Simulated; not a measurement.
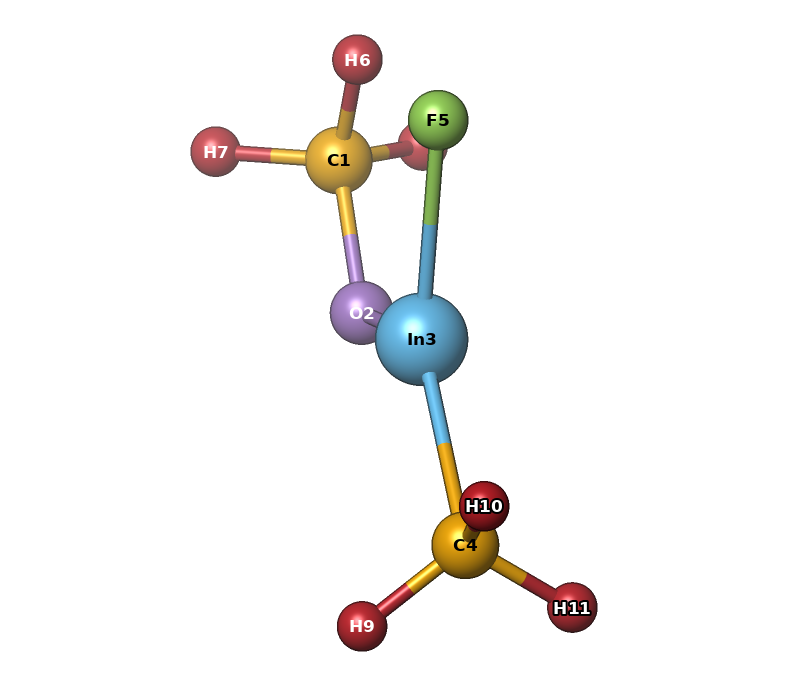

O2 lies behind In3. The molecule seen a little off the In3–O2 bond, In3 in front. Atoms fade into the background with distance from the viewer. Computed geometry: PBE0-D4/def2-TZVP optimisation.

What is the torsion angle F5–In3–O2–C1? The sign is positive where the front bond must turn clockwise to cover the back bond.

Answer. 0°, synperiplanar (eclipsed).

Run time: the PBE0-D4/def2-TZVP relaxation behind this (11 atoms in its input) took 54 s (wall time) on 4 threads of Arm Neoverse V2. The host was shared, so the time is rough. The program was a development build.
